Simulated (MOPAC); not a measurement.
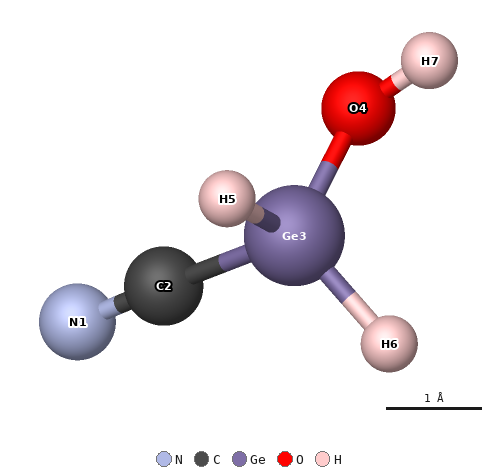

*The starting structure (ball-and-stick view, seen at a tilt; atoms are numbered from 1 in the order of the input). Sticks mark near contacts.*

# CH₃GeNO: geometry relaxation (part 1 of 2)

- system: CH₃GeNO, SMILES N#[C][GeH2][OH]
- method: AM1, closed shell, COSMO solvent water (MOPAC 23.2.5)

The atoms were displaced at random from an optimised geometry.

What the program printed
```
MOPAC v23.2.5
AM1 CALCULATION RESULTS

 *  AM1        - The AM1 Hamiltonian to be used
 *  EPS=78.4   - USE COSMO IMPLICIT SOLVATION MODEL
 *  PRECISE    - TIGHTER CRITERIA TO BE USED
 *  EF         - USE EF ROUTINE FOR MINIMUM SEARCH
 *  THREADS=1  - MULTI-THREADING NOT USED
 *  CYCLES=    - DO A MAXIMUM OF 300 STEPS
 *  GNORM      - EXIT WHEN GRADIENT NORM DROPS BELOW 0.050
 *  AUX        - OUTPUT AUXILIARY INFORMATION
AM1 PRECISE GNORM=0.05 EF CYCLES=300 EPS=78.4 AUX(PRECISION=6) T=10M THREADS=1
 optimise of CH3GeNO

   ATOM   CHEMICAL          X               Y               Z
  NUMBER   SYMBOL      (ANGSTROMS)     (ANGSTROMS)     (ANGSTROMS)

     1       N          0.13286100  *  -2.04904900  *   1.88283600  *
     2       C         -0.00215700  *  -1.11030900  *   1.10597800  *
     3      Ge         -0.28997200  *   0.35246900  *  -0.06568400  *
     4       O          1.03540900  *   0.27657000  *  -1.10289000  *
     5       H         -1.65614000  *   0.06792300  *  -0.82027200  *
     6       H         -0.33428600  *   1.65176800  *   0.73218200  *
     7       H          1.15688600  *   0.91853100  *  -1.83868800  *

          CARTESIAN COORDINATES

    NO.       ATOM           X           Y           Z

     1         N          0.1329     -2.0490      1.8828
     2         C         -0.0022     -1.1103      1.1060
     3        Ge         -0.2900      0.3525     -0.0657
     4         O          1.0354      0.2766     -1.1029
     5         H         -1.6561      0.0679     -0.8203
     6         H         -0.3343      1.6518      0.7322
     7         H          1.1569      0.9185     -1.8387

           Empirical Formula: C H3 N O Ge  =     7 atoms

      MOLECULAR POINT GROUP   :   Cs

      RHF CALCULATION, NO. OF DOUBLY OCCUPIED LEVELS = 11

          Geometry optimization using EF

          DIAGONAL MATRIX USED AS START HESSIAN
```

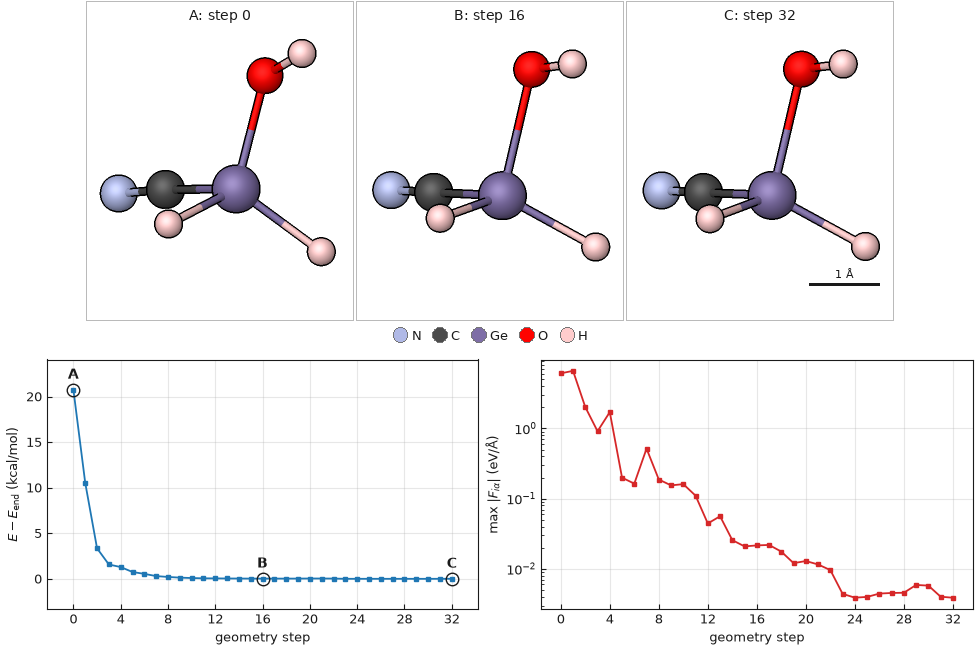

*Frames of the relaxation (ball-and-stick view, seen at a tilt) above the curves, on which the letters mark them (steps are counted from 0).*

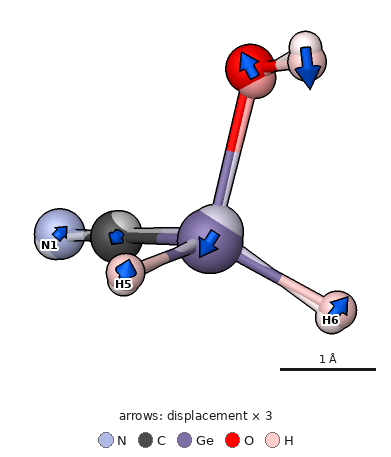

*Start (faint) and end (solid) with the displacements as blue arrows, magnified 3 times (ball-and-stick view, seen at a tilt). The two geometries are laid on each other by the best rigid fit.*

The largest move after the best rigid fit is that of H7, 0.16 Å. By element the largest moves are H 0.16 Å, Ge 0.11 Å, O 0.11 Å, N 0.06 Å, C 0.06 Å. Distances before and after: Ge3–O4 1.685 → 1.867 Å, N1–C2 1.226 → 1.163 Å, Ge3–H5 1.586 → 1.534 Å, O4–H7 0.984 → 0.951 Å. Among the angles that change: Ge3–O4–H7 121.9° → 106.9°, O4–Ge3–H5 112.1° → 105.5°, O4–Ge3–H6 112.5° → 105.9°. The energy falls by 20.7 kcal/mol in 32 geometry steps. The largest force component goes from 6.1 to 0.0039 eV/Å. (Atoms are counted from 1 in the order of the input.)

```
 CYCLE:     1 TIME:   0.016 TIME LEFT: 10.00M  GRAD.:   337.064 HEAT: -16.39600
 CYCLE:     2 TIME:   0.008 TIME LEFT: 10.00M  GRAD.:   295.094 HEAT: -26.61425
 CYCLE:     3 TIME:   0.008 TIME LEFT: 10.00M  GRAD.:   120.966 HEAT: -33.79419
 CYCLE:     4 TIME:   0.016 TIME LEFT: 10.00M  GRAD.:    49.807 HEAT: -35.56817
 CYCLE:     5 TIME:   0.008 TIME LEFT: 10.00M  GRAD.:    71.159 HEAT: -35.85070
 CYCLE:     6 TIME:   0.000 TIME LEFT: 10.00M  GRAD.:    11.315 HEAT: -36.39330
 CYCLE:     7 TIME:   0.008 TIME LEFT: 10.00M  GRAD.:     9.673 HEAT: -36.59680
 CYCLE:     8 TIME:   0.008 TIME LEFT: 10.00M  GRAD.:    20.565 HEAT: -36.84209
 CYCLE:     9 TIME:   0.008 TIME LEFT: 10.00M  GRAD.:    10.154 HEAT: -36.93538
 CYCLE:    10 TIME:   0.008 TIME LEFT: 10.00M  GRAD.:     6.954 HEAT: -37.01019
 CYCLE:    11 TIME:   0.008 TIME LEFT: 10.00M  GRAD.:     8.042 HEAT: -37.05365
 CYCLE:    12 TIME:   0.008 TIME LEFT: 10.00M  GRAD.:     4.666 HEAT: -37.08750
 CYCLE:    13 TIME:   0.000 TIME LEFT: 10.00M  GRAD.:     2.170 HEAT: -37.09388
 CYCLE:    14 TIME:   0.008 TIME LEFT: 10.00M  GRAD.:     2.406 HEAT: -37.10425
 CYCLE:    15 TIME:   0.008 TIME LEFT: 10.00M  GRAD.:     1.257 HEAT: -37.10969
 CYCLE:    16 TIME:   0.008 TIME LEFT: 10.00M  GRAD.:     0.960 HEAT: -37.11766
 CYCLE:    17 TIME:   0.008 TIME LEFT: 10.00M  GRAD.:     0.902 HEAT: -37.11847
 CYCLE:    18 TIME:   0.008 TIME LEFT: 10.00M  GRAD.:     0.966 HEAT: -37.11762
 CYCLE:    19 TIME:   0.000 TIME LEFT: 10.00M  GRAD.:     0.747 HEAT: -37.11746
 CYCLE:    20 TIME:   0.016 TIME LEFT: 10.00M  GRAD.:     0.447 HEAT: -37.11515
 CYCLE:    21 TIME:   0.008 TIME LEFT: 10.00M  GRAD.:     0.441 HEAT: -37.10689
 CYCLE:    22 TIME:   0.008 TIME LEFT: 10.00M  GRAD.:     0.436 HEAT: -37.10721
 CYCLE:    23 TIME:   0.000 TIME LEFT: 10.00M  GRAD.:     0.398 HEAT: -37.11410
 CYCLE:    24 TIME:   0.008 TIME LEFT: 10.00M  GRAD.:     0.246 HEAT: -37.14016
 CYCLE:    25 TIME:   0.008 TIME LEFT: 10.00M  GRAD.:     0.202 HEAT: -37.13963
 CYCLE:    26 TIME:   0.008 TIME LEFT: 10.00M  GRAD.:     0.192 HEAT: -37.13965
 CYCLE:    27 TIME:   0.016 TIME LEFT: 10.00M  GRAD.:     0.215 HEAT: -37.14051
 CYCLE:    28 TIME:   0.008 TIME LEFT: 10.00M  GRAD.:     0.220 HEAT: -37.14070
 CYCLE:    29 TIME:   0.000 TIME LEFT: 10.00M  GRAD.:     0.234 HEAT: -37.14103
 CYCLE:    30 TIME:   0.008 TIME LEFT: 10.00M  GRAD.:     0.300 HEAT: -37.14188
 CYCLE:    31 TIME:   0.023 TIME LEFT: 10.00M  GRAD.:     0.273 HEAT: -37.14214
 CYCLE:    32 TIME:   0.039 TIME LEFT: 10.00M  GRAD.:     0.189 HEAT: -37.13890
 CYCLE:    33 TIME:   0.047 TIME LEFT:  9.99M  GRAD.:     0.185 HEAT: -37.13893

     TRUST RADIUS NOW LESS THAN  0.00010 OPTIMIZATION TERMINATING
      THE GEOMETRY MAY NOT BE COMPLETELY OPTIMIZED
      (TO CONTINUE, ADD 'LET DDMIN=0.0' TO THE KEYWORD LINE)

 -------------------------------------------------------------------------------
 AM1 PRECISE GNORM=0.05 EF CYCLES=300 EPS=78.4 AUX(PRECISION=6) T=10M THREADS=1
 optimise of CH3GeNO

     GEOMETRY OPTIMISED USING EIGENVECTOR FOLLOWING (EF).
     SCF FIELD WAS ACHIEVED

                              AM1 CALCULATION

          FINAL HEAT OF FORMATION =        -37.14214 KCAL/MOL =    -155.40273 KJ/MOL
          VAN DER WAALS AREA      =        112.82 SQUARE ANGSTROMS

          DIELECTRIC ENERGY       =         -0.49011 EV
          COSMO AREA              =        112.82 SQUARE ANGSTROMS
          COSMO VOLUME            =         99.04 CUBIC ANGSTROMS

          GRADIENT NORM           =          0.27266          =       0.10306 PER ATOM
          IONIZATION POTENTIAL    =         11.311978 EV
          HOMO LUMO ENERGIES (EV) =        -11.312  0.466
          NO. OF FILLED LEVELS    =         11
          MOLECULAR WEIGHT        =        117.6308         POINT GROUP:  C1

          MOLECULAR DIMENSIONS (Angstroms)

            Atom       Atom       Distance
            H     7    N     1     4.75486
            H     6    H     5     2.63490
            H     5    O     4     2.25884

          SCF CALCULATIONS        =         69

          WALL-CLOCK TIME         =      0.406 SECONDS
          COMPUTATION TIME        =      0.354 SECONDS

   ATOM   CHEMICAL          X               Y               Z
  NUMBER   SYMBOL      (ANGSTROMS)     (ANGSTROMS)     (ANGSTROMS)

     1       N          0.18088780  *  -2.02048006  *   1.84163165  *
     2       C         -0.02608591  *  -1.12044961  *   1.13421207  *
     3      Ge         -0.35831498  *   0.35011539  *  -0.02896572  *
     4       O          1.12199799  *   0.22202758  *  -1.16020059  *
     5       H         -1.58086985  *   0.11330257  *  -0.92394393  *
     6       H         -0.22558252  *   1.69861620  *   0.68748555  *
     7       H          1.11148449  *   0.99209139  *  -1.71745455  *

                             CARTESIAN COORDINATES

   1    N        0.180887798    -2.020480059     1.841631652
   2    C       -0.026085910    -1.120449610     1.134212072
   3   Ge       -0.358314975     0.350115391    -0.028965720
   4    O        1.121997993     0.222027577    -1.160200591
   5    H       -1.580869848     0.113302570    -0.923943927
   6    H       -0.225582523     1.698616196     0.687485553
   7    H        1.111484494     0.992091388    -1.717454548

           Empirical Formula: C H3 N O Ge  =     7 atoms

      MOLECULAR POINT GROUP   :   C1

                  EIGENVALUES
 -36.62314 -35.21569 -20.00586 -16.95211 -14.82059 -13.93121 -13.86114 -13.36511
 -13.06277 -12.63021 -11.31198   0.46605   0.73577   0.82026   1.52659   1.86783
   1.91765   5.92575   6.20238

              NET ATOMIC CHARGES AND DIPOLE CONTRIBUTIONS

  ATOM NO.   TYPE          CHARGE      No. of ELECS.   s-Pop       p-Pop
    1          N          -0.139788        5.1398     1.81253     3.32725
    2          C          -0.368989        4.3690     1.43737     2.93162
    3         Ge           1.281845        2.7182     0.83565     1.88251
    4          O          -0.642339        6.6423     1.87952     4.76282
    5          H          -0.180248        1.1802     1.18025
    6          H          -0.179589        1.1796     1.17959
    7          H           0.229108        0.7709     0.77089
 DIPOLE           X         Y         Z       TOTAL
 POINT-CHG.    -2.957     4.341    -1.529     5.471
 HYBRID         0.294     0.030    -0.148     0.330
 SUM           -2.663     4.371    -1.677     5.386

          ATOMIC ORBITAL ELECTRON POPULATIONS

     Atom    s        px        py        pz
    1  N   1.81253   1.07559   1.13795   1.11372
    2  C   1.43737   0.93152   1.01776   0.98233
    3 Ge   0.83565   0.64101   0.62836   0.61314
    4  O   1.87952   1.65112   1.50414   1.60756
    5  H   1.18025
    6  H   1.17959
    7  H   0.77089

 *                    *
 * JOB ENDED NORMALLY *
 *                    *

 TOTAL JOB TIME:             0.41 SECONDS

 == MOPAC DONE ==
```

Trajectory as extended XYZ (Å, eV, eV/Å), 33 frames, from step=0 to step=32
```
7
Properties=species:S:1:pos:R:3:forces:R:3 step=0 energy=-0.71100
N     0.1329   -2.0490    1.8828   -0.8073   5.9187  -4.9255
C    -0.0022   -1.1103    1.1060    0.9597  -6.0915   5.0276
Ge   -0.2900    0.3525   -0.0657   -5.5487   0.3566   3.1788
O     1.0354    0.2766   -1.1029    5.0574   0.3354  -4.5798
H    -1.6561    0.0679   -0.8203    0.6561   0.1152   0.1387
H    -0.3343    1.6518    0.7322    0.1795   0.1251  -0.0124
H     1.1569    0.9185   -1.8387   -0.4967  -0.7595   1.1727
7
Properties=species:S:1:pos:R:3:forces:R:3 step=1 energy=-1.15410
N     0.1267   -2.0070    1.8461    0.9680  -6.2590   5.1069
C     0.0051   -1.1526    1.1438   -0.9534   6.6160  -5.4140
Ge   -0.3100    0.3524   -0.0498   -3.0122  -0.3425   1.7949
O     1.0755    0.2753   -1.1366    2.7200  -0.6289  -1.6620
H    -1.6501    0.0685   -0.8214    0.5080   0.0907   0.0904
H    -0.3320    1.6526    0.7306    0.1589   0.2174   0.0525
H     1.1569    0.9121   -1.8295   -0.3893   0.3062   0.0314
7
Properties=species:S:1:pos:R:3:forces:R:3 step=2 energy=-1.46545
N     0.1285   -2.0277    1.8685   -0.1489   1.9806  -1.7640
C     0.0056   -1.1266    1.1122    0.1678  -2.0191   1.8602
Ge   -0.3400    0.3527   -0.0252   -0.1032  -0.2188  -0.6720
O     1.1340    0.2708   -1.1838    0.0243  -1.8952   1.8219
H    -1.6400    0.0700   -0.8238    0.2749   0.0524   0.0158
H    -0.3286    1.6556    0.7288    0.1332   0.3322   0.1507
H     1.1562    0.9101   -1.8209   -0.3482   1.7679  -1.4127
7
Properties=species:S:1:pos:R:3:forces:R:3 step=3 energy=-1.54238
N     0.1357   -2.0242    1.8574   -0.0011   0.9130  -0.8492
C     0.0084   -1.1270    1.1137   -0.0301  -0.8783   0.8985
Ge   -0.3464    0.3571   -0.0274    0.0308  -0.2880  -0.4212
O     1.1384    0.2498   -1.1653    0.0627   0.3610  -0.3970
H    -1.6365    0.0723   -0.8216    0.1659   0.0364  -0.0622
H    -0.3263    1.6614    0.7326    0.1258   0.2917   0.1129
H     1.1508    0.9366   -1.8461   -0.3540  -0.4359   0.7181
7
Properties=species:S:1:pos:R:3:forces:R:3 step=4 energy=-1.55463
N     0.1404   -2.0190    1.8462    0.3501  -1.5585   1.2312
C     0.0056   -1.1278    1.1323   -0.4032   1.7090  -1.3629
Ge   -0.3437    0.3545   -0.0384   -0.1982  -0.0378   0.4430
O     1.1313    0.2437   -1.1643    0.2751  -0.2268  -0.0382
H    -1.6321    0.0781   -0.8201    0.0740   0.0069  -0.1475
H    -0.3214    1.6787    0.7538    0.1199  -0.0708  -0.1480
H     1.1395    0.9435   -1.8013   -0.2177   0.1779   0.0224
7
Properties=species:S:1:pos:R:3:forces:R:3 step=5 energy=-1.57816
N     0.1441   -2.0230    1.8436    0.1276  -0.1163   0.0911
C     0.0024   -1.1171    1.1293   -0.1514   0.1205  -0.1143
Ge   -0.3458    0.3537   -0.0339   -0.1024   0.0289   0.1275
O     1.1352    0.2392   -1.1650    0.0959  -0.1052   0.0056
H    -1.6308    0.0785   -0.8300    0.1138   0.0128  -0.1033
H    -0.3192    1.6793    0.7455    0.1156  -0.0179  -0.1062
H     1.1353    0.9456   -1.7991   -0.1991   0.0772   0.0996
7
Properties=species:S:1:pos:R:3:forces:R:3 step=6 energy=-1.58699
N     0.1509   -2.0224    1.8385    0.0778   0.0915  -0.0715
C    -0.0019   -1.1134    1.1274   -0.0869  -0.1448   0.1138
Ge   -0.3480    0.3550   -0.0293   -0.0612  -0.0761  -0.1382
O     1.1371    0.2301   -1.1643   -0.0792   0.0079   0.0620
H    -1.6265    0.0801   -0.8472    0.1636   0.0256  -0.0395
H    -0.3144    1.6812    0.7297    0.1133   0.0819  -0.0283
H     1.1262    0.9525   -1.7822   -0.1275   0.0139   0.1017
7
Properties=species:S:1:pos:R:3:forces:R:3 step=7 energy=-1.59762
N     0.1646   -2.0254    1.8305   -0.0232   0.4431  -0.3033
C    -0.0103   -1.1071    1.1315    0.0239  -0.5156   0.3493
Ge   -0.3502    0.3569   -0.0296   -0.1427  -0.1152  -0.0354
O     1.1346    0.2154   -1.1590   -0.1193   0.1532  -0.0156
H    -1.6151    0.0871   -0.8685    0.1421   0.0200  -0.0245
H    -0.3024    1.6925    0.7120    0.1037   0.0776  -0.0202
H     1.1092    0.9652   -1.7458    0.0154  -0.0632   0.0499
7
Properties=species:S:1:pos:R:3:forces:R:3 step=8 energy=-1.60167
N     0.1707   -2.0221    1.8280    0.0187   0.0971  -0.0561
C    -0.0152   -1.1093    1.1297   -0.0045  -0.1874   0.1409
Ge   -0.3513    0.3562   -0.0268   -0.1507  -0.0977  -0.0994
O     1.1327    0.2107   -1.1579   -0.1533   0.1535   0.0288
H    -1.6058    0.0928   -0.8843    0.1329   0.0175   0.0029
H    -0.2929    1.7015    0.6981    0.0937   0.0578  -0.0070
H     1.1020    0.9712   -1.7292    0.0633  -0.0409  -0.0101
7
Properties=species:S:1:pos:R:3:forces:R:3 step=9 energy=-1.60491
N     0.1757   -2.0233    1.8290    0.0401  -0.0927   0.0879
C    -0.0198   -1.1136    1.1323   -0.0273   0.0564  -0.0417
Ge   -0.3521    0.3558   -0.0269   -0.1545  -0.0721   0.0180
O     1.1287    0.2113   -1.1567   -0.0810   0.0518   0.0465
H    -1.5943    0.1003   -0.8959    0.0712   0.0018  -0.0166
H    -0.2810    1.7110    0.6847    0.0777   0.0098  -0.0073
H     1.0987    0.9743   -1.7206    0.0738   0.0449  -0.0867
```
